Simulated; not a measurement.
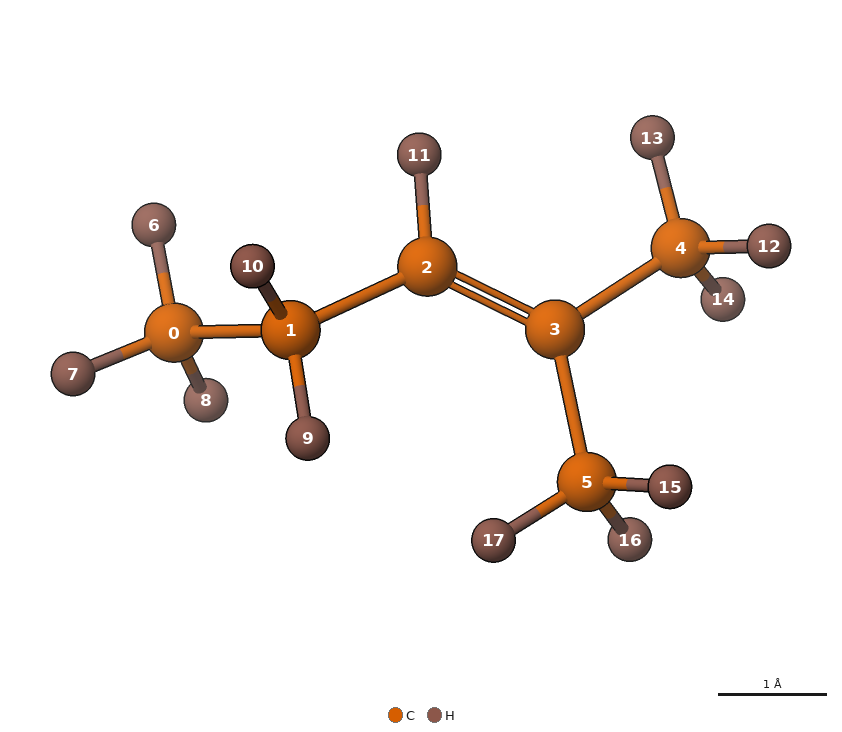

The picture shows the input geometry. Atoms are numbered from 0, in the order of the input.

The calculation was set up as follows.

```yaml
crystal:
  periodic: [false, false, false]
  atoms:
    - {symbol: C, position_ang: [-2.231066, -1.209970, -0.511041]}
    - {symbol: C, position_ang: [-0.867943, -1.347315, 0.160132]}
    - {symbol: C, position_ang: [-0.338130, -0.034787, 0.634221]}
    - {symbol: C, position_ang: [0.757320, 0.611330, 0.233156]}
    - {symbol: C, position_ang: [1.123667, 1.938809, 0.821341]}
    - {symbol: C, position_ang: [1.712637, 0.109662, -0.803434]}
    - {symbol: H, position_ang: [-2.954224, -0.741387, 0.161903]}
    - {symbol: H, position_ang: [-2.629563, -2.184376, -0.803823]}
    - {symbol: H, position_ang: [-2.162310, -0.586509, -1.405645]}
    - {symbol: H, position_ang: [-0.168365, -1.829783, -0.525739]}
    - {symbol: H, position_ang: [-0.964249, -2.022156, 1.019760]}
    - {symbol: H, position_ang: [-0.948940, 0.453527, 1.393604]}
    - {symbol: H, position_ang: [2.113102, 1.899808, 1.290508]}
    - {symbol: H, position_ang: [0.401729, 2.261299, 1.572948]}
    - {symbol: H, position_ang: [1.178924, 2.709633, 0.044699]}
    - {symbol: H, position_ang: [2.712813, -0.016270, -0.374471]}
    - {symbol: H, position_ang: [1.814024, 0.840160, -1.613279]}
    - {symbol: H, position_ang: [1.413171, -0.840377, -1.243041]}
basis:
  gaussian: {orbitals: def2-SVP}
hamiltonian: {xc: {name: revPBE}, dispersion: d4}
md: {timestep: 1 fs, n_steps: 20, ensemble: nvt_nose_hoover, temperature: 1000, initial_velocities: maxwell_boltzmann, seed: 43}
```

Command:

```sh
dft run in.yaml --threads 2 --pin off --events-out ev --progress --plain --max-ram 22528MiB --backend cpu
```

Result (its end):

```
mean field -6409.77219237 eV, -235.5547833700 hartree, gradient 2.6e-5 eV, S^2 0.000000; 1 other end points of the search recorded, 0 dependent functions left out
the calculation of the forces begins
reference -6409.77224069 eV, -235.5547851456 hartree; 24, 24 occupied and 120, 120 virtual orbitals, 1644 factors
md step    20: t =    20.00 fs  T =   377.4 K  F+E_penalty+E_count = -6410.94698651 eV  E_kin = 0.780544 eV  conserved = -6410.18454678 eV  (30 SCF iters, 5 dispersion substeps)
Total energy: -6410.94703482 eV, -235.5979580337 hartree
Atom 0 at    -2.246878    -1.243869    -0.488206 Å, force     2.483021    -0.366401    -2.766775 eV/Å
Atom 1 at    -0.770903    -1.392399     0.149734 Å, force    -2.515158     1.607256    -1.052556 eV/Å
Atom 2 at    -0.361418    -0.014431     0.549186 Å, force     0.490038     0.562134     0.076467 eV/Å
Atom 3 at     0.708308     0.691413     0.156580 Å, force     1.271574     1.416163     0.047003 eV/Å
Atom 4 at     1.180929     2.027794     0.963928 Å, force    -1.442078    -1.348543    -3.461549 eV/Å
Atom 5 at     1.624773     0.050967    -0.852666 Å, force     2.894582    -0.599823     2.077694 eV/Å
Atom 6 at    -3.004113    -0.806277     0.080112 Å, force    -1.083073     1.637833     2.162836 eV/Å
Atom 7 at    -2.801867    -2.146943    -0.758876 Å, force     0.480518    -1.000501    -0.447505 eV/Å
Atom 8 at    -2.185689    -0.583823    -1.433636 Å, force     0.000318    -0.825551     0.915706 eV/Å
Atom 9 at    -0.022429    -1.974197    -0.401800 Å, force    -0.165304     0.090367    -0.625241 eV/Å
Atom 10 at    -0.896897    -1.897958     1.059357 Å, force    -0.345247    -1.403869     2.043970 eV/Å
Atom 11 at    -0.949900     0.546098     1.263282 Å, force    -0.899584    -0.199539     0.734986 eV/Å
Atom 12 at     1.953914     1.688299     1.560409 Å, force     2.352996    -1.008079     1.810647 eV/Å
Atom 13 at     0.416747     2.374803     1.642380 Å, force    -0.853223     0.523825     0.247238 eV/Å
Atom 14 at     1.653062     2.827980     0.334633 Å, force    -0.639186    -0.229585     0.036708 eV/Å
Atom 15 at     2.682203    -0.147230    -0.345056 Å, force    -1.158579     1.095209    -0.893345 eV/Å
Atom 16 at     1.777121     0.454841    -1.849578 Å, force     0.037339     0.761972    -0.467014 eV/Å
Atom 17 at     1.442208    -1.008596    -0.968674 Å, force    -0.908954    -0.712867    -0.439270 eV/Å
Dipole moment:     0.028188    -0.066543     0.059809 e Å
```

Self-consistency was reached.

The calculation behind this (18 atoms in its input) needed 58 s of wall time on 2 threads of AMD EPYC 7R13. The host was shared with other jobs. The program was a development build.
